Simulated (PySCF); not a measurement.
# C4H9FOSi: a changed input and its effect

System: C4H9FOSi, SMILES F[SiH]1CCOCC1.
Method of run A: GIAO wB97X-D/pcSseg-1 NMR shielding, non-relativistic, gas phase (PySCF 2.14.0).

The geometry comes from this level: PBE0-D3(BJ)/def2-SVP. Text and figures count atoms from 1; the logs count them from 0 in places.

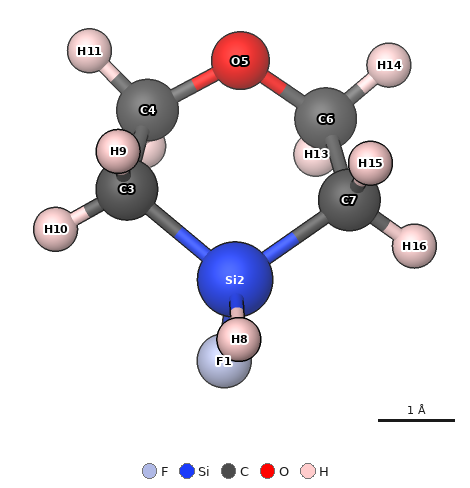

Figure 1. The input geometry (ball-and-stick view, seen at a tilt; atoms are numbered from 1 in the order of the input).

## Input, run A
```
{"job": {"kind": "nmr", "xc": "wB97X-D", "basis": "pcSseg-1", "pop": false}, "charge": 0, "multiplicity": 1}
F      0.686515    -0.412777    -2.344500
Si     0.413540    -1.110142    -0.888483
C     -1.339298    -0.715172    -0.369809
C     -1.405500     0.711632     0.187959
O     -0.479787     0.950386     1.216221
C      0.854770     1.071009     0.797609
C      1.484079    -0.266932     0.391909
H      0.690825    -2.565110    -1.053169
H     -1.651777    -1.431017     0.410049
H     -2.037515    -0.831232    -1.215415
H     -2.398343     0.909896     0.620456
H     -1.257195     1.441266    -0.635103
H      0.926212     1.789918    -0.044826
H      1.401045     1.512034     1.645748
H      1.548935    -0.923119     1.277544
H      2.512523    -0.118343     0.023343
```

The first line tells a small driver script what to run in PySCF; the rest is the geometry in Å.

Launched with:
```bash
OMP_NUM_THREADS=1 python <driver script> task.json out
```

Hardware: 1 CPU thread, shared host.

## Output (run A)
```
coarse grid: 13720 points
cycle   1  E = -622.1394763213  dE =  9.432e-01  |g| = 7.920e-01  |ddm| = 3.445e+00
cycle   2  E = -622.1233923913  dE =  1.608e-02  |g| = 9.260e-01  |ddm| = 1.166e+00
cycle   3  E = -622.2521440341  dE = -1.288e-01  |g| = 5.950e-02  |ddm| = 6.099e-01
cycle   4  E = -622.2528153579  dE = -6.713e-04  |g| = 2.638e-02  |ddm| = 6.384e-02
cycle   5  E = -622.2529774876  dE = -1.621e-04  |g| = 4.651e-03  |ddm| = 2.533e-02
cycle   6  E = -622.2529831957  dE = -5.708e-06  |g| = 1.100e-03  |ddm| = 6.735e-03
final grid: 127920 points
cycle   7  E = -622.3147116702  dE = -1.926e-04  |g| = 6.806e-03  |ddm| = 3.923e-02
cycle   8  E = -622.3147130592  dE = -1.389e-06  |g| = 7.169e-03  |ddm| = 1.010e-02
cycle   9  E = -622.3147206589  dE = -7.600e-06  |g| = 6.926e-04  |ddm| = 4.310e-03
cycle  10  E = -622.3147207607  dE = -1.019e-07  |g| = 2.870e-04  |ddm| = 1.094e-03
cycle  11  E = -622.3147207790  dE = -1.830e-08  |g| = 6.595e-05  |ddm| = 3.930e-04
cycle  12  E = -622.3147207803  dE = -1.319e-09  |g| = 1.741e-05  |ddm| = 1.054e-04
cycle  13  E = -622.3147207805  dE = -1.055e-10  |g| = 8.324e-06  |ddm| = 4.450e-05
converged SCF energy = -622.3147207805

GIAO shielding tensors (ppm)
atom      isotropic    diamagn.    paramagn.     s11        s22        s33       span
  0 F      385.683     470.040     -84.357    359.762    394.318    402.970     43.208
  1 Si     334.750     877.820    -543.070    278.185    330.838    395.226    117.041
  2 C      168.463     256.070     -87.606    154.196    169.846    181.348     27.152
  3 C      117.494     244.007    -126.512     87.113     96.827    168.543     81.430
  4 O      290.676     397.261    -106.586    248.285    297.110    326.632     78.348
  5 C      117.534     244.015    -126.481     87.225     96.885    168.493     81.268
  6 C      168.346     256.123     -87.777    153.878    169.670    181.490     27.612
  7 H       26.318      27.889      -1.571     22.863     24.341     31.751      8.888
  8 H       30.656      31.033      -0.377     27.138     28.380     36.450      9.312
  9 H       30.751      29.876       0.875     27.192     27.655     37.407     10.214
 10 H       27.246      28.899      -1.653     21.981     26.800     32.958     10.977
 11 H       27.981      30.505      -2.524     23.614     27.864     32.465      8.851
 12 H       27.984      30.499      -2.515     23.647     27.832     32.473      8.825
 13 H       27.253      28.902      -1.649     21.995     26.789     32.974     10.979
 14 H       30.674      31.068      -0.395     27.185     28.408     36.428      9.243
 15 H       30.732      29.863       0.869     27.154     27.633     37.410     10.255
```

Run B used a changed input.

## The two runs side by side

| quantity | run A | run B |
| --- | --- | --- |
| outcome | converged | converged |
| total energy (hartree) | −622.314721 | −621.933196 |
| HOMO (eV) | −9.42 | −7.52 |
| LUMO (eV) | 2.69 | 0.86 |
| dipole moment (D) | 0.80 | 0.79 |
| shielding of F1 (ppm) | 385.7 | 382.9 |
| shielding of Si2 (ppm) | 334.7 | 335.0 |
| shielding of C3 (ppm) | 168.5 | 167.9 |
| shielding of C4 (ppm) | 117.5 | 116.9 |
| shielding of O5 (ppm) | 290.7 | 284.4 |
| shielding of C6 (ppm) | 117.5 | 116.9 |
| shielding of C7 (ppm) | 168.3 | 167.8 |
| SCF iterations | 13 | 12 |
| basis functions | 171 | 171 |
| wall time (shared host) | 47 s | 51 s |

What was changed in the input?

The change (lines with − go, lines with + come):
```diff
-"xc": "wB97X-D"
+"xc": "PBE0"
-"pop": false
```

The total energies belong to different methods, so their difference says nothing on which is more stable or more accurate. The HOMO goes from −9.42 to −7.52 eV. The LUMO goes from 2.69 to 0.86 eV. Of all shieldings, the largest change is that of O5, by −6.3 ppm. The functional changes from wB97X-D to PBE0. The SCF takes 12 iterations against 13.

## Output (run B)
```
coarse grid: 13720 points
cycle   1  E = -621.7679835604  dE =  7.477e-01  |g| = 7.644e-01  |ddm| = 3.500e+00
cycle   2  E = -621.6722823871  dE =  9.570e-02  |g| = 1.098e+00  |ddm| = 1.539e+00
cycle   3  E = -621.8729744409  dE = -2.007e-01  |g| = 9.469e-02  |ddm| = 9.917e-01
cycle   4  E = -621.8744675746  dE = -1.493e-03  |g| = 3.809e-02  |ddm| = 9.101e-02
cycle   5  E = -621.8747986776  dE = -3.311e-04  |g| = 6.012e-03  |ddm| = 3.329e-02
cycle   6  E = -621.8748057162  dE = -7.039e-06  |g| = 1.646e-03  |ddm| = 6.641e-03
final grid: 127920 points
cycle   7  E = -621.9331650300  dE = -2.715e-05  |g| = 1.227e-02  |ddm| = 2.372e-02
cycle   8  E = -621.9331357482  dE =  2.928e-05  |g| = 1.757e-02  |ddm| = 1.897e-02
cycle   9  E = -621.9331951679  dE = -5.942e-05  |g| = 1.263e-03  |ddm| = 1.143e-02
cycle  10  E = -621.9331954893  dE = -3.214e-07  |g| = 2.437e-04  |ddm| = 1.360e-03
cycle  11  E = -621.9331955017  dE = -1.230e-08  |g| = 3.667e-05  |ddm| = 2.663e-04
cycle  12  E = -621.9331955019  dE = -2.774e-10  |g| = 1.083e-05  |ddm| = 4.442e-05
converged SCF energy = -621.9331955019

GIAO shielding tensors (ppm)
atom      isotropic    diamagn.    paramagn.     s11        s22        s33       span
  0 F      382.857     469.475     -86.618    355.729    390.914    401.928     46.199
  1 Si     334.980     877.883    -542.902    277.049    330.428    397.464    120.415
  2 C      167.876     255.591     -87.715    153.610    168.989    181.030     27.421
  3 C      116.864     244.287    -127.423     86.335     96.175    168.082     81.747
  4 O      284.413     396.427    -112.014    237.960    292.983    322.296     84.336
  5 C      116.903     244.297    -127.394     86.461     96.224    168.025     81.565
  6 C      167.759     255.650     -87.891    153.275    168.824    181.179     27.904
  7 H       26.116      27.726      -1.610     22.652     24.174     31.523      8.871
  8 H       30.489      30.803      -0.314     27.018     28.226     36.224      9.206
  9 H       30.583      29.724       0.859     27.057     27.495     37.198     10.141
 10 H       27.075      28.825      -1.750     21.802     26.654     32.768     10.966
 11 H       27.810      30.272      -2.462     23.432     27.742     32.258      8.826
 12 H       27.814      30.267      -2.453     23.466     27.711     32.266      8.801
 13 H       27.081      28.825      -1.745     21.816     26.642     32.784     10.967
 14 H       30.507      30.838      -0.331     27.065     28.254     36.201      9.136
 15 H       30.563      29.714       0.850     27.018     27.473     37.199     10.181
```

Hardware used for the timed runs behind this: one thread of Arm Neoverse N1. The machines were shared with other jobs.
